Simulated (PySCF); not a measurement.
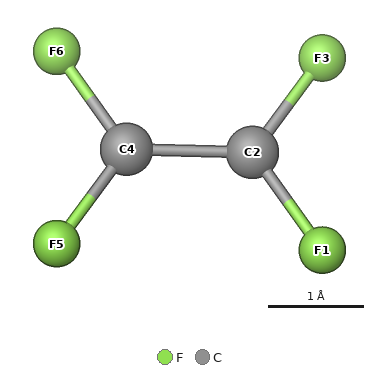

*The starting structure (ball-and-stick view, seen at a tilt; atoms are numbered from 1 in the order of the input).*

Bond lengths as drawn: C–C 1.33 Å and C–F 1.32 Å.

**Run report: C$_{2}$F$_{4}$, geometry relaxation**

C$_{2}$F$_{4}$ (Tetrafluoroethylene), computed with B3LYP/pcSseg-1 tight geometry optimisation and Hessian, gas phase (PySCF 2.14.0).

What the program printed
```
step   0  E = -12938.5769626 eV  max force = 0.26119
step   1  E = -12938.5834926 eV  max force = 0.11205
step   2  E = -12938.5840267 eV  max force = 0.01853
step   3  E = -12938.5840290 eV  max force = 0.00176
step   4  E = -12938.5840292 eV  max force = 0.00092
step   5  E = -12938.5840292 eV  max force = 0.00092
step   6  E = -12938.5840292 eV  max force = 0.00052
harmonic wavenumbers (cm-1): 198.4 211.9 394.8 419.5 531.9 547.6 553.0 793.6 1189.6 1333.1 1340.7 1908.1
```

Trajectory as extended XYZ (Å, eV, eV/Å), 7 frames, from step=0 to step=6
```
6
Properties=species:S:1:pos:R:3:forces:R:3 step=0 energy=-12938.57696
F    -1.4953    0.9434   -0.1981    0.0772   0.1928   0.0240
C    -0.6482   -0.0671   -0.1321    0.2596   0.0277   0.0502
F    -1.2424   -1.2301   -0.3262    0.1146  -0.1729   0.0080
C     0.6524    0.0700    0.1032   -0.2612  -0.0285  -0.0482
F     1.2474    1.2329    0.2954   -0.1161   0.1723  -0.0034
F     1.4986   -0.9412    0.1716   -0.0741  -0.1913  -0.0306
6
Properties=species:S:1:pos:R:3:forces:R:3 step=1 energy=-12938.58349
F    -1.4788    0.9574   -0.1956   -0.0306  -0.0472  -0.0075
C    -0.6456   -0.0671   -0.1313    0.1120   0.0132   0.0172
F    -1.2244   -1.2403   -0.3227   -0.0406   0.0399  -0.0038
C     0.6497    0.0696    0.1025   -0.1117  -0.0115  -0.0171
F     1.2283    1.2430    0.2942    0.0410  -0.0405   0.0029
F     1.4833   -0.9547    0.1666    0.0299   0.0461   0.0082
6
Properties=species:S:1:pos:R:3:forces:R:3 step=2 energy=-12938.58403
F    -1.4820    0.9544   -0.1961    0.0031  -0.0017   0.0002
C    -0.6449   -0.0669   -0.1315   -0.0184  -0.0022  -0.0017
F    -1.2278   -1.2380   -0.3232    0.0017   0.0036  -0.0001
C     0.6491    0.0696    0.1027    0.0185   0.0015   0.0015
F     1.2320    1.2407    0.2945   -0.0018  -0.0032   0.0000
F     1.4861   -0.9517    0.1673   -0.0031   0.0020   0.0000
6
Properties=species:S:1:pos:R:3:forces:R:3 step=3 energy=-12938.58403
F    -1.4820    0.9543   -0.1962    0.0001   0.0008   0.0005
C    -0.6451   -0.0670   -0.1313    0.0017   0.0007  -0.0010
F    -1.2279   -1.2380   -0.3233   -0.0005  -0.0001   0.0000
C     0.6492    0.0696    0.1025   -0.0018  -0.0004   0.0010
F     1.2320    1.2406    0.2945    0.0006  -0.0001   0.0000
F     1.4862   -0.9517    0.1674   -0.0001  -0.0010  -0.0006
6
Properties=species:S:1:pos:R:3:forces:R:3 step=4 energy=-12938.58403
F    -1.4820    0.9543   -0.1961    0.0002   0.0007   0.0001
C    -0.6450   -0.0669   -0.1314    0.0009   0.0003   0.0007
F    -1.2278   -1.2380   -0.3232   -0.0005   0.0003  -0.0004
C     0.6492    0.0696    0.1027   -0.0009  -0.0003  -0.0007
F     1.2320    1.2407    0.2945    0.0005  -0.0003   0.0004
F     1.4861   -0.9517    0.1674   -0.0002  -0.0006  -0.0001
6
Properties=species:S:1:pos:R:3:forces:R:3 step=5 energy=-12938.58403
F    -1.4820    0.9543   -0.1961    0.0002   0.0007   0.0001
C    -0.6450   -0.0669   -0.1314    0.0009   0.0003   0.0007
F    -1.2278   -1.2380   -0.3232   -0.0005   0.0003  -0.0004
C     0.6492    0.0696    0.1027   -0.0009  -0.0003  -0.0007
F     1.2320    1.2407    0.2945    0.0005  -0.0003   0.0004
F     1.4861   -0.9517    0.1674   -0.0002  -0.0006  -0.0001
6
Properties=species:S:1:pos:R:3:forces:R:3 step=6 energy=-12938.58403
F    -1.4820    0.9543   -0.1962    0.0003   0.0005   0.0003
C    -0.6450   -0.0670   -0.1314    0.0000   0.0002   0.0000
F    -1.2278   -1.2380   -0.3232   -0.0004   0.0005  -0.0002
C     0.6492    0.0696    0.1026    0.0000  -0.0002   0.0000
F     1.2320    1.2407    0.2945    0.0004  -0.0005   0.0002
F     1.4861   -0.9517    0.1674   -0.0003  -0.0005  -0.0003
```

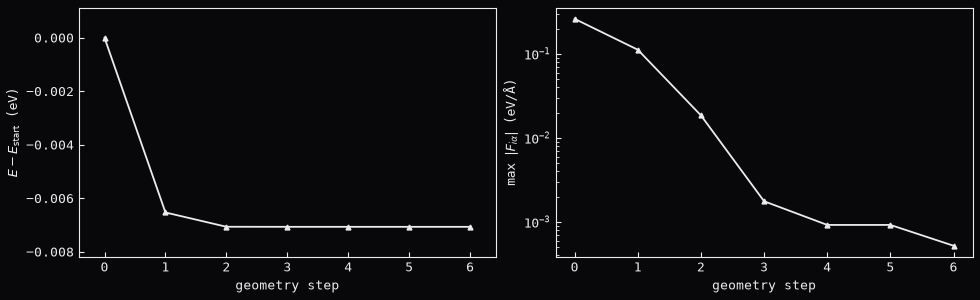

*Progress of the relaxation, step by step (steps are counted from 0).*

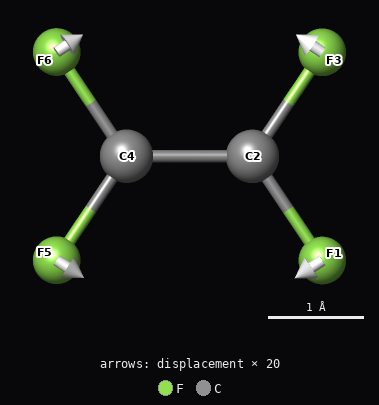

*The starting structure with the displacements as white arrows, magnified 20 times (ball-and-stick view, seen on its broad side). The two geometries are laid on each other by the best rigid fit.*

The largest moves after the best rigid fit, 0.017 Å, are those of F1, F3, F5 and F6. By element the largest moves are F 0.017 Å, C 0.003 Å. Among the contacts that change: C2–C4 1.329 → 1.322 Å. After 6 geometry steps the energy has fallen by 0.007 eV. The largest force component goes from 0.26 to 0.00052 eV/Å. (Atoms are counted from 1 in the order of the input.)

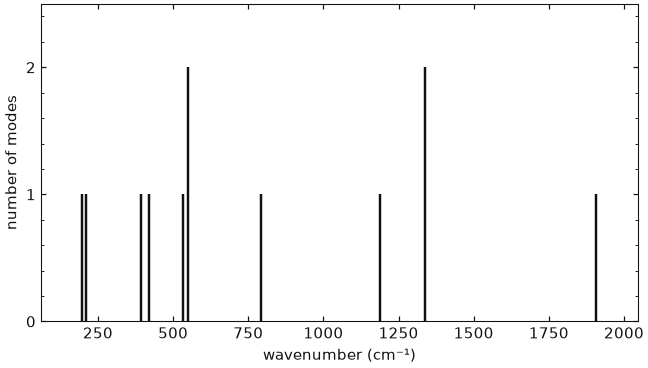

*Harmonic vibrational wavenumbers from the force constants; neighbouring modes closer than 8 cm⁻¹ are counted in one stick.*

12 modes from 198 to 1908 cm⁻¹, none imaginary.

The run was set up as follows.

Input file
```
{"job": {"xc": "B3LYP", "basis": "pcSseg-1", "grid": 2, "temperatures": [100, 298.15], "kind": "geom"}, "charge": 0, "multiplicity": 1}
F     -1.495321     0.943447    -0.198061
C     -0.648169    -0.067143    -0.132149
F     -1.242441    -1.230112    -0.326227
C      0.652386     0.070027     0.103154
F      1.247398     1.232906     0.295417
F      1.498637    -0.941164     0.171568
```

The first line tells a small driver script what to run in PySCF; the rest is the geometry in Å.

Command:
```bash
OMP_NUM_THREADS=1 python <driver script> task.json out
```

Summary

- outcome: converged
- wavenumbers, lowest and highest: 198 and 1908 cm⁻¹
- hardware: 1 CPU thread, shared host
- wall time: 2.3 min
- peak memory: 0.53 GiB

Hardware: one thread of Arm Neoverse V2. The machine was shared with other jobs.
